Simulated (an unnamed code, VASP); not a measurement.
## Cross-check of Si10HCl (Cl-terminated Si(111)) between VASP and the unnamed code

Wanted: the spread between two codes on one cell, functional and k mesh. Of the first pair: The structure shown is the end of the VASP relaxation below. Valence electrons are named where the data sets of a main pair hold unlike numbers.

Program: the unnamed code. Level of theory: plane waves, with VASP 6.6.1 beside it; single point at PBE and band structure at PBE. Results are calculated unless marked as measured.

**1. The structure**

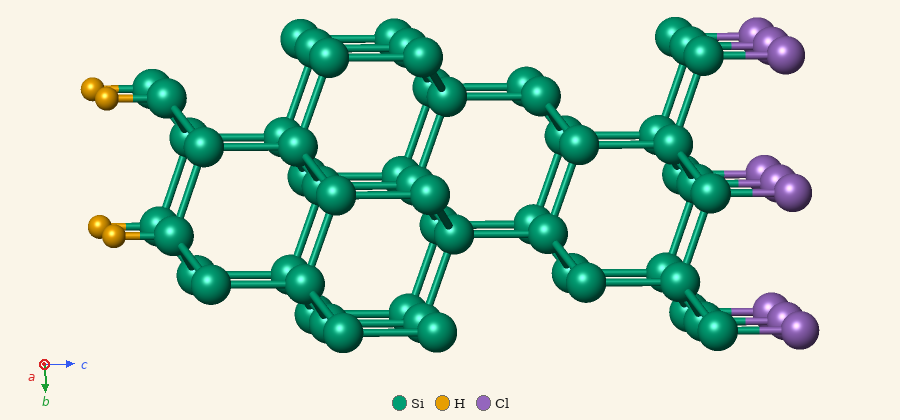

The starting structure, seen from the side, with the c axis across the page (silicon teal, hydrogen orange, chlorine purple). 2×2×1 cells are drawn. Some periodic images of atoms are drawn too.

The cell holds 12 atoms: 10 Si, 1 H and 1 Cl. Cell: a = 3.867 Å, b = 3.867 Å, c = 32.949 Å, α = 90.0°, β = 90.0°, γ = 60.0°. It derives from Si. As first built, before any earlier steps moved the atoms (in the runner's words): 10 layers of Si at this functional's lattice, Cl on top and H below. Vacuum lies along c.

As a file:

```
Si H Cl
1.0
     3.86695    0.00000    0.00000
     1.93347    3.34887    0.00000
     0.00000    0.00000   32.94873
Si H Cl
10 1 1
Direct
  0.33333 0.33333 0.28808
  0.66667 0.66667 0.31128
  0.66667 0.66667 0.38316
  0.00000 0.00000 0.40720
  0.00000 0.00000 0.47906
  0.33333 0.33333 0.50303
  0.33333 0.33333 0.57488
  0.66667 0.66667 0.59887
  0.66667 0.66667 0.67085
  0.00000 0.00000 0.69438
  0.33333 0.33333 0.24233
  0.00000 0.00000 0.75736
```

**2. VASP: relaxation, PBE**

This run makes the geometry at which the two programs are then compared.

Lines of VASP's logs that name or quote its potential files are left out.

File INCAR:

```
SYSTEM = Si10HCl
PREC = Normal
ENCUT = 320
EDIFF = 1E-05
NELM = 120
ISMEAR = 0
SIGMA = 0.03
LREAL = .FALSE.
ALGO = Fast
GGA = PE
NBANDS = 36
LORBIT = 11
LWAVE = .FALSE.
LCHARG = .FALSE.
KPAR = 4
IBRION = 2
NSW = 60
ISIF = 2
EDIFFG = -0.03
POTIM = 0.4
MAXMIX = 40
IDIPOL = 3
LDIPOL = .TRUE.
DIPOL = 0.5 0.5 0.493
```

File POSCAR:

```
Si10HCl
1.0
    3.8669468309      0.0000000000      0.0000000000
    1.9334734154      3.3488741906      0.0000000000
    0.0000000000      0.0000000000     32.9487326807
Si H Cl
10 1 1
Direct
    0.3333333300      0.3333333300      0.2874162100
    0.6666666700      0.6666666700      0.3113727400
    0.6666666700      0.6666666700      0.3832423200
    0.0000000000      0.0000000000      0.4071988500
    0.0000000000      0.0000000000      0.4790684300
    0.3333333300      0.3333333300      0.5030249600
    0.3333333300      0.3333333300      0.5748945400
    0.6666666700      0.6666666700      0.5988510700
    0.6666666700      0.6666666700      0.6707206500
    0.0000000000      0.0000000000      0.6946771800
    0.3333333300      0.3333333300      0.2428014500
    0.0000000000      0.0000000000      0.7571985500
```

File KPOINTS:

```
Automatic mesh
0
Gamma
9 9 1
0 0 0
```

Potentials, in the order of the species: Si, H and Cl (PBE family, release 64).

Launch:

```bash
$ mpirun -np 4 vasp_std
```

Numbers of over 12 decimals in the logs are rounded to 6 here.

The log of the run:

```text
[banner, memory and clock lines left out]
running    4 mpi-ranks, on    1 nodes
 distrk:  each k-point on    1 cores,    4 groups
 distr:  one band on    1 cores,    1 groups

 POSCAR found type information on POSCAR SiH Cl
 POSCAR found :  3 types and      12 ions
 LDA part: xc-table for (Slater+PW92), standard interpolation
 POSCAR, INCAR and KPOINTS ok, starting setup
 FFT: planning ... GRIDC
 FFT: planning ... GRID_SOFT
 FFT: planning ... GRID
 WAVECAR not read
 entering main loop
       N       E                     dE             d eps       ncg     rms          rms(c)
DAV:   1     0.169541914510E+03    0.16954E+03   -0.13068E+04   864   0.700E+02
DAV:   2    -0.418510712543E+02   -0.21139E+03   -0.20103E+03  1180   0.159E+02
DAV:   3    -0.611982362214E+02   -0.19347E+02   -0.18910E+02  1024   0.469E+01
DAV:   4    -0.619155015804E+02   -0.71727E+00   -0.71428E+00  1176   0.107E+01
DAV:   5    -0.619499714442E+02   -0.34470E-01   -0.34454E-01  1268   0.233E+00    0.130E+01
RMM:   6    -0.610783439773E+02    0.87163E+00   -0.51568E-01   864   0.234E+00    0.789E+00
RMM:   7    -0.607015958108E+02    0.37675E+00   -0.12658E+00   876   0.380E+00    0.791E-01
RMM:   8    -0.606972097597E+02    0.43861E-02   -0.11838E-01   882   0.137E+00    0.228E-01
RMM:   9    -0.606986782679E+02   -0.14685E-02   -0.26290E-02   985   0.622E-01    0.219E-01
RMM:  10    -0.606989502971E+02   -0.27203E-03   -0.42377E-03  1007   0.262E-01    0.207E-01
RMM:  11    -0.606990262422E+02   -0.75945E-04   -0.76777E-04  1000   0.994E-02    0.162E-01
RMM:  12    -0.606991339616E+02   -0.10772E-03   -0.84934E-04   864   0.975E-02    0.108E-01
RMM:  13    -0.606991032103E+02    0.30751E-04   -0.23602E-04   889   0.506E-02    0.527E-02
RMM:  14    -0.606990770238E+02    0.26186E-04   -0.86734E-05   831   0.318E-02    0.872E-02
RMM:  15    -0.606995718450E+02   -0.49482E-03   -0.54052E-04   932   0.592E-02    0.917E-02
RMM:  16    -0.606997445292E+02   -0.17268E-03   -0.78655E-05   817   0.308E-02    0.787E-02
RMM:  17    -0.606998001946E+02   -0.55665E-04   -0.22965E-05   660   0.173E-02    0.778E-03
RMM:  18    -0.606998547026E+02   -0.54508E-04   -0.92063E-06   585   0.102E-02    0.452E-03
RMM:  19    -0.606998798874E+02   -0.25185E-04   -0.20560E-06   518   0.550E-03    0.119E-02
RMM:  20    -0.606999086473E+02   -0.28760E-04   -0.37598E-06   554   0.603E-03    0.237E-03
RMM:  21    -0.606999198267E+02   -0.11179E-04   -0.21620E-06   487   0.519E-03    0.427E-03
RMM:  22    -0.606999305256E+02   -0.10699E-04   -0.69351E-07   383   0.355E-03    0.140E-03
RMM:  23    -0.606999330535E+02   -0.25280E-05   -0.67326E-08   291   0.278E-03
   1 F= -.60699933E+02 E0= -.60699933E+02  d E =-.606999E+02
[...]
2 F= -.60712118E+02 E0= -.60712118E+02  d E =-.121854E-01
[...]
3 F= -.60715319E+02 E0= -.60715319E+02  d E =-.153856E-01
[...]
4 F= -.60715314E+02 E0= -.60715314E+02  d E =-.153806E-01
 curvature:  -0.38 expect dE=-0.861E-04 dE for cont linesearch -0.663E-05
 ZBRENT: accuracy reached
 trial: gam= 0.02444 g(F)=  0.229E-03 g(S)=  0.000E+00 ort =-0.903E-03 (trialstep = 0.939E+00)
 search vector abs. value=  0.212E-03
 bond charge predicted
       N       E                     dE             d eps       ncg     rms          rms(c)
DAV:   1    -0.607154428808E+02   -0.12981E-03   -0.20077E-03   936   0.180E-01    0.232E-02
RMM:   2    -0.607154631993E+02   -0.20319E-04   -0.14241E-04   868   0.489E-02    0.892E-02
RMM:   3    -0.607154490572E+02    0.14142E-04   -0.74601E-05   824   0.313E-02    0.218E-02
RMM:   4    -0.607154493848E+02   -0.32761E-06   -0.14233E-05   559   0.162E-02
   5 F= -.60715449E+02 E0= -.60715449E+02  d E =-.135747E-03
 trial-energy change:   -0.000136  1 .order   -0.000135   -0.000194   -0.000075
 step:   1.5354(harm=  1.5354)  dis= 0.00196  next Energy=   -60.715472 (dE=-0.159E-03)
 reached required accuracy - stopping structural energy minimisation
```

From OUTCAR (step 2):

```text
ion  position               nearest neighbor table
   1  0.333  0.333  0.287-  11 1.47   2 2.37   2 2.37   2 2.37
   2  0.667  0.667  0.311-   3 2.37   1 2.37   1 2.37   1 2.37
   3  0.667  0.667  0.383-   2 2.37   4 2.37   4 2.37   4 2.37
   4  0.000  0.000  0.407-   5 2.37   3 2.37   3 2.37   3 2.37
   5  0.000  0.000  0.479-   4 2.37   6 2.37   6 2.37   6 2.37
   6  0.333  0.333  0.503-   7 2.37   5 2.37   5 2.37   5 2.37
   7  0.333  0.333  0.575-   6 2.37   8 2.37   8 2.37   8 2.37
   8  0.667  0.667  0.599-   9 2.37   7 2.37   7 2.37   7 2.37
   9  0.667  0.667  0.671-   8 2.37  10 2.37  10 2.37  10 2.37
  10  0.000  0.000  0.695-  12 2.06   9 2.37   9 2.37   9 2.37
  11  0.333  0.333  0.243-   1 1.47
  12  0.000  0.000  0.757-  10 2.06

  LATTYP: Found a hexagonal cell.
 ALAT       =     3.8669468308
 C/A-ratio  =     8.5206065979

 Subroutine GETGRP returns: Found  6 space group operations
 (whereof  6 operations were pure point group operations)

The static configuration has the point symmetry C_3v.

 Found     12 irreducible k-points:

   k-points           NKPTS =     12   k-points in BZ     NKDIM =     12   number of bands    NBANDS=     36

   dimension x,y,z NGX =    18 NGY =   18 NGZ =  144
   dimension x,y,z NGXF=    36 NGYF=   36 NGZF=  288

   ENCUT  =  320.0 eV  23.52 Ry    4.85 a.u.   5.64  5.64 48.06*2*pi/ulx,y,z

   NELECT =      48.0000    total number of electrons

 k-points in reciprocal lattice and weights: Automatic mesh
   0.00000000  0.00000000  0.00000000       0.012
   0.11111111 -0.00000000  0.00000000       0.074
   0.22222222  0.00000000  0.00000000       0.074
   0.33333333 -0.00000000  0.00000000       0.074
   0.44444444  0.00000000  0.00000000       0.074
   0.22222222  0.11111111  0.00000000       0.074
   0.33333333  0.11111111  0.00000000       0.148
   0.44444444  0.11111111  0.00000000       0.148
  -0.44444444  0.11111111  0.00000000       0.074
   0.44444444  0.22222222  0.00000000       0.074
  -0.44444444  0.22222222  0.00000000       0.148
  -0.33333333  0.33333333  0.00000000       0.025

 dipolmoment           0.000000      0.000000      0.076862 electrons x Angstroem

 average (electrostatic) potential at core
       1 -88.5829       2 -88.5744       3 -88.6558       4 -88.6538       5 -88.6557
       6 -88.6573       7 -88.6610       8 -88.6733       9 -88.4637      10 -89.0732
      11 -36.0390      12 -95.2144

 E-fermi :   0.5565

 k-point     1 :       0.0000    0.0000    0.0000
  band No.  band energies     occupation
    ...
     20      -0.1598      2.00000
     21       0.1802      2.00000
     22       0.1802      2.00000
     23       0.4134      2.00000
     24       0.4134      2.00000
     25       1.9595      0.00000
     26       2.1053      0.00000
     27       2.3297      0.00000
     28       2.6582      0.00000
     29       2.9146      0.00000
    ...

 k-point     2 :       0.1111   -0.0000    0.0000
  band No.  band energies     occupation
    ...
     20      -0.5395      2.00000
     21      -0.3879      2.00000
     22      -0.2654      2.00000
     23      -0.0070      2.00000
     24       0.2477      2.00000
     25       2.5436      0.00000
     26       2.6514      0.00000
     27       2.7133      0.00000
     28       2.9220      0.00000
     29       3.1934      0.00000
    ...

 k-point     3 :       0.2222    0.0000    0.0000
  band No.  band energies     occupation
    ...
     20      -1.2533      2.00000
     21      -0.8530      2.00000
     22      -0.5624      2.00000
     23      -0.4254      2.00000
     24      -0.1409      2.00000
     25       1.9173      0.00000
     26       2.1680      0.00000
     27       2.4662      0.00000
     28       2.7714      0.00000
     29       3.0649      0.00000
    ...

  Total        0.1761092      0.1761092     -0.6203845     -0.0000000      0.0000000      0.0000000
  in kB        0.6612822      0.6612822     -2.3295166     -0.0000000      0.0000000      0.0000000
  external PRESSURE =      -0.3356507 kB  Pullay stress =       0.0000000 kB

  energy-cutoff  :      320.00
  volume of cell :      426.68
      direct lattice vectors                 reciprocal lattice vectors
     3.866946831  0.000000000  0.000000000     0.258601952 -0.149303907  0.000000000
     1.933473415  3.348874191  0.000000000     0.000000000  0.298607814  0.000000000
     0.000000000  0.000000000 32.948732681     0.000000000  0.000000000  0.030350181

 POSITION                                       TOTAL-FORCE (eV/Angst)
 -----------------------------------------------------------------------------------
      1.93347      1.11629      9.49187        -0.000000     -0.000000     -0.003215
      3.86695      2.23258     10.25628        -0.000000     -0.000000      0.007753
      3.86695      2.23258     12.62459         0.000000      0.000000     -0.012848
      0.00000      0.00000     13.41657         0.000000      0.000000     -0.011710
      0.00000      0.00000     15.78454         0.000000      0.000000     -0.003297
      1.93347      1.11629     16.57412        -0.000000      0.000000     -0.002769
      1.93347      1.11629     18.94161        -0.000000      0.000000      0.000204
      3.86695      2.23258     19.73187         0.000000      0.000000      0.011719
      3.86695      2.23258     22.10365        -0.000000      0.000000      0.008611
      0.00000      0.00000     22.87879         0.000000     -0.000000     -0.001778
      1.93347      1.11629      7.98458        -0.000000      0.000000      0.027051
      0.00000      0.00000     24.95391         0.000000      0.000000     -0.019720
 -----------------------------------------------------------------------------------
    total drift:                               -0.000008     -0.000005      0.007033

  FREE ENERGIE OF THE ION-ELECTRON SYSTEM (eV)
  ---------------------------------------------------
  free  energy   TOTEN  =       -60.7154493848 eV

  energy  without entropy=      -60.7154493848  energy(sigma->0) =      -60.71544938

 reached required accuracy - stopping structural energy minimisation

 vacuum level on the upper side and lower side of the slab         5.835         4.790

 total charge
# of ion       s       p       d       tot
------------------------------------------
    1        0.742   0.960   0.000   1.702
    2        0.747   0.947   0.000   1.694
    3        0.749   0.932   0.000   1.681
    4        0.751   0.931   0.000   1.681
    5        0.751   0.931   0.000   1.682
    6        0.751   0.931   0.000   1.681
    7        0.751   0.930   0.000   1.681
    8        0.750   0.929   0.000   1.680
    9        0.755   0.947   0.000   1.702
   10        0.742   0.889   0.000   1.631
   11        0.560   0.012   0.000   0.572
   12        1.606   3.521   0.000   5.127
--------------------------------------------------
tot          9.654  12.859   0.000  22.513

[... 3 further parts left out ...]
```

CONTCAR:

```
Si10HCl
   1.00000000000000
     3.8669468308999999    0.0000000000000000    0.0000000000000000
     1.9334734154000000    3.3488741906000001    0.0000000000000000
     0.0000000000000000    0.0000000000000000   32.9487326806999974
  Si              H               Cl
    10     1     1
Direct
     0.3333333300000021    0.3333333300000021    0.2880798884213938
     0.6666666699999979    0.6666666699999979    0.3112800213139016
     0.6666666699999979    0.6666666699999979    0.3831584763380708
     0.0000000000000000    0.0000000000000000    0.4071953577310999
     0.0000000000000000    0.0000000000000000    0.4790637687595444
     0.3333333300000021    0.3333333300000021    0.5030276342593650
     0.3333333300000021    0.3333333300000021    0.5748812011410056
     0.6666666699999979    0.6666666699999979    0.5988659304668712
     0.6666666699999979    0.6666666699999979    0.6708499211637348
     0.0000000000000000    0.0000000000000000    0.6943754359525598
     0.3333333300000021    0.3333333300000021    0.2423335677708452
     0.0000000000000000    0.0000000000000000    0.7573557466816151
```

The gap is read on the k-mesh alone, so it is an upper bound where the band edges lie off the mesh. The run keeps the 6 symmetry operations of its start, so it cannot find a distortion of lower symmetry.

(Continued in part 2 of 2.)

[Lines on the potential files, build, host, timing and source positions are cut from VASP's logs without a mark.]

[Logs are printed without paths, hosts, clocks, repeated set-up lines and the standing remarks that a program may print on its own settings, such as how far it seeks lower states.]

[Hosts, paths, dates, database ids (printed as entryN), source tags and the programs' standing remarks are cut or masked in the printed files.]
